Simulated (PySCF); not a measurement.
Run report: C$_{6}$H$_{9}$ClS, NMR shielding calculation

System: C$_{6}$H$_{9}$ClS.
Method: GIAO wB97X/def2-SVP NMR shielding, non-relativistic, gas phase (PySCF 2.14.0).

The geometry comes from this level: GFN2-xTB. It belongs to a series of runs on one base structure; here: wB97X/def2-SVP; grid level 4. Figures and captions count atoms from 1; the log counts them from 0 in places.

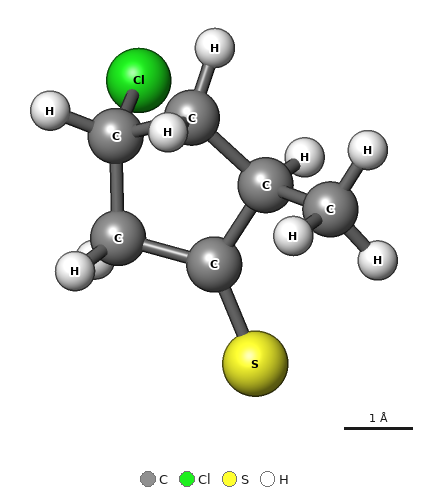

*The structure as given in the input (ball-and-stick view, seen at a tilt).*

Bond lengths as drawn: C–C 1.50 to 1.53 Å, C–Cl 1.80 Å, C–H 1.09 to 1.10 Å and C–S 1.62 Å.

## Results in brief

```csv
quantity,value
outcome,converged
total energy,−1091.946581 hartree
HOMO,−8.62 eV
LUMO,0.24 eV
dipole moment,2.76 D
"isotropic shielding, C",−79.1 to 178.1 ppm
"isotropic shielding, Cl",824.2 ppm
"isotropic shielding, S",−339.4 ppm
"isotropic shielding, H",27.6 to 31.5 ppm
hardware,"1 CPU thread, shared host"
wall time,84 s
peak memory,0.93 GiB
```

## Notes

Settings chosen away from the usual ones: wB97X/def2-SVP; grid level 4.

## The input
```
{"job": {"kind": "nmr", "xc": "wB97X", "basis": "def2-SVP", "pop": false, "grid": 4}, "charge": 0, "multiplicity": 1}
C      2.110925    -0.325815     0.013299
C      0.691591    -0.012692    -0.442242
C      0.015106     1.127664     0.328652
C     -1.476081     0.850077     0.176533
Cl    -2.046156     1.446228    -1.419028
C     -1.575772    -0.671716     0.223459
C     -0.259570    -1.165960    -0.293764
S      0.071937    -2.710599    -0.633319
H      2.760795     0.527289    -0.163200
H      2.122477    -0.562455     1.075147
H      2.496959    -1.181584    -0.534187
H      0.714126     0.240757    -1.510122
H      0.280922     1.066137     1.386467
H      0.294063     2.110958    -0.044034
H     -2.094281     1.352554     0.920075
H     -2.412448    -1.070562    -0.350714
H     -1.701593    -1.008252     1.257069
```

The first line tells a small driver script what to run in PySCF; the rest is the geometry in Å.

Launched with:
```bash
OMP_NUM_THREADS=1 python <driver script> task.json out
```

## The program's output
```
coarse grid: 15344 points
cycle   1  E = -1091.7064414279  dE =  1.488e+00  |g| = 5.609e-01  |ddm| = 4.315e+00
cycle   2  E = -1091.6960128298  dE =  1.043e-02  |g| = 6.818e-01  |ddm| = 1.984e+00
cycle   3  E = -1091.8115377417  dE = -1.155e-01  |g| = 5.756e-02  |ddm| = 1.092e+00
cycle   4  E = -1091.8125888065  dE = -1.051e-03  |g| = 3.337e-02  |ddm| = 1.551e-01
cycle   5  E = -1091.8129293137  dE = -3.405e-04  |g| = 8.077e-03  |ddm| = 7.910e-02
cycle   6  E = -1091.8129624442  dE = -3.313e-05  |g| = 3.547e-03  |ddm| = 2.499e-02
cycle   7  E = -1091.8129700900  dE = -7.646e-06  |g| = 1.099e-03  |ddm| = 1.913e-02
final grid: 370400 points
cycle   8  E = -1091.9465741444  dE = -9.611e-05  |g| = 4.779e-03  |ddm| = 4.383e-02
cycle   9  E = -1091.9465785072  dE = -4.363e-06  |g| = 2.966e-03  |ddm| = 1.361e-02
cycle  10  E = -1091.9465808360  dE = -2.329e-06  |g| = 1.252e-03  |ddm| = 4.420e-03
cycle  11  E = -1091.9465812813  dE = -4.453e-07  |g| = 3.342e-04  |ddm| = 3.036e-03
cycle  12  E = -1091.9465813550  dE = -7.373e-08  |g| = 1.639e-04  |ddm| = 1.194e-03
cycle  13  E = -1091.9465813686  dE = -1.360e-08  |g| = 5.987e-05  |ddm| = 6.339e-04
cycle  14  E = -1091.9465813708  dE = -2.147e-09  |g| = 1.078e-05  |ddm| = 2.737e-04
cycle  15  E = -1091.9465813709  dE = -8.276e-11  |g| = 4.117e-06  |ddm| = 3.966e-05
```

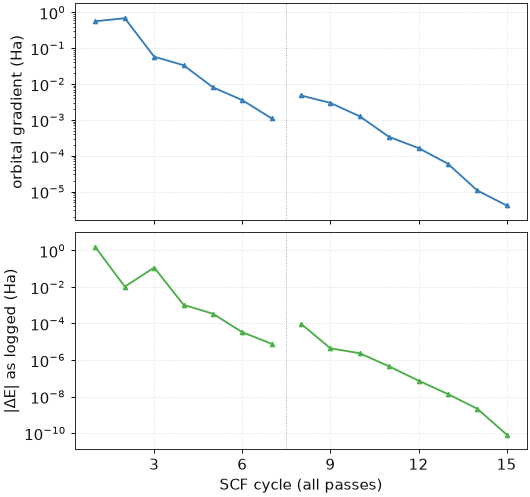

*Convergence of the self-consistent field: orbital gradient and size of the energy change against the SCF cycle. The dotted line marks the change from a coarse to the final integration grid.*

The first 7 cycles use a coarse grid, the final grid takes over at cycle 8, and the field converges after 15 cycles in all.

```
converged SCF energy = -1091.9465813709

GIAO shielding tensors (ppm)
atom      isotropic    diamagn.    paramagn.     s11        s22        s33       span
  0 C      178.051     241.780     -63.729    165.206    175.526    193.421     28.215
  1 C      147.812     248.038    -100.226    128.718    137.768    176.950     48.233
  2 C      153.692     247.201     -93.509    134.671    149.791    176.614     41.943
  3 C      140.649     248.102    -107.453    116.988    143.142    161.818     44.830
  4 Cl     824.203    1146.823    -322.620    579.747    803.763   1089.098    509.352
  5 C      139.098     248.617    -109.519    121.673    131.801    163.820     42.148
  6 C      -79.082     257.533    -336.615   -238.944   -128.301    129.997    368.941
  7 S     -339.393    1057.141   -1396.534  -1580.154   -281.600    843.575   2423.729
  8 H       30.798      28.591       2.207     26.076     28.846     37.471     11.395
  9 H       31.489      30.329       1.160     27.264     29.916     37.286     10.022
 10 H       29.774      28.900       0.874     24.533     28.814     35.975     11.442
 11 H       28.812      30.725      -1.913     24.047     30.027     32.360      8.313
 12 H       30.146      32.603      -2.457     25.333     29.585     35.520     10.186
 13 H       29.406      30.808      -1.401     25.046     29.090     34.083      9.037
 14 H       27.555      29.867      -2.311     22.591     26.517     33.557     10.966
 15 H       28.436      29.358      -0.922     23.667     29.405     32.236      8.569
 16 H       28.767      30.137      -1.369     24.864     27.698     33.740      8.876
```

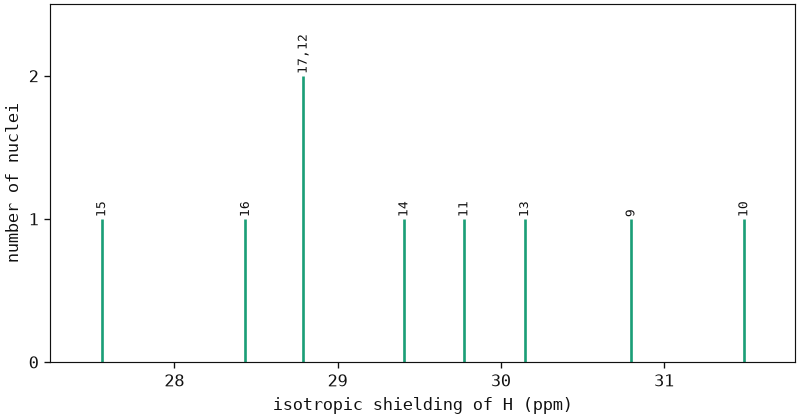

*Isotropic shieldings of the hydrogen nuclei in this fixed geometry, labelled by atom number; shielding grows to the right, so chemical shift grows to the left.*

The least shielded is H15 (27.6 ppm), the most shielded H10 (31.5 ppm).

Hardware used: one thread of Arm Neoverse N1. The machine was shared with other jobs.
